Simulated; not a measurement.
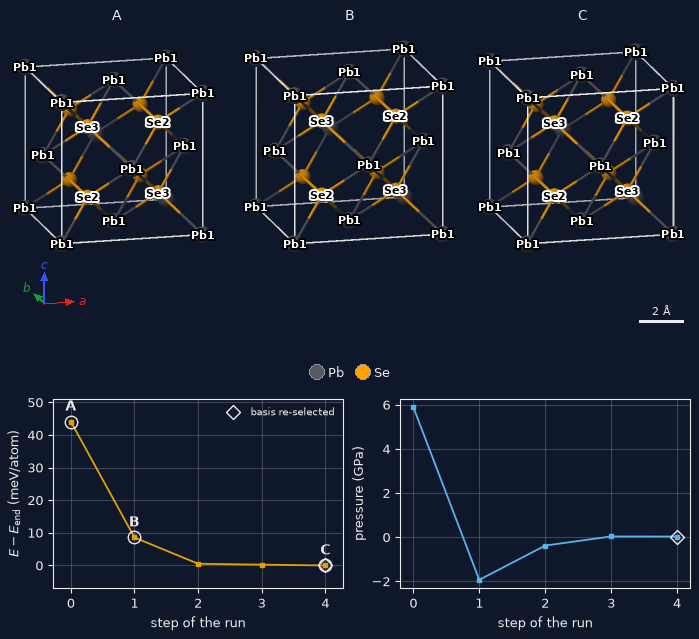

Frames of a relaxation of solid PbSe2 (built on the fluorite type), marked on the history of the run. The picture is a ball-and-stick view of the conventional cell (4 times the calculation's cell), seen slightly off an axis. Lengths and directions refer to the drawn axes.

Method: DFT, PBEsol, plane waves, PAW.

The input:
```yaml
crystal:
  lattice:
    - [0.0, 3.3760643362, 3.3760643362]
    - [3.3760643362, 0.0, 3.3760643362]
    - [3.3760643362, 3.3760643362, 0.0]
  atoms:
    - { symbol: Pb, position: [0.0, 0.0, 0.0] }
    - { symbol: Se, position: [0.25, 0.25, 0.25] }
    - { symbol: Se, position: [0.75, 0.75, 0.75] }
kpoints:
  mp_grid: { grid: [6, 6, 6] }
hamiltonian:
  xc: pbesol
scf:
  occupations: { method: fermi_dirac, width: 0.03 }
relax:
  f_tol: 0.01
  cell: {}
  max_steps: 120
```

Run as
```bash
dft run input.yaml --threads 2 --pin off --max-ram 2211MiB --backend cpu --events-out ev --progress --plain --runs-dir out
```

> What happens along the run?

The atoms keep their places relative to the cell (all moves are under 0.005 Å). The volume changes by +10.2 %, with a = b = c 6.752 → 6.974 Å (+3.3 %). Among the contacts that change: Pb1–Se2 2.924 → 3.020 Å. The space group stays Fm-3m (No. 225). Over 3 accepted moves (4 points after the start) the energy falls by 44.1 meV per atom. All forces vanish by symmetry, so only the cell relaxes. The pressure goes from 5.89 to 0.03 GPa. At 1 point the geometry stayed and the basis and grid were re-selected for the new cell (energy shift of 0.2 meV per atom at most each time). The run took 5.8 s on 2 threads of Arm Neoverse V1 (shared host), peak memory 0.38 GiB. From step 0 to 1: volume +15.3 %, energy −35.6 meV per atom. From step 1 to 4: volume −4.5 %, energy −8.6 meV per atom.
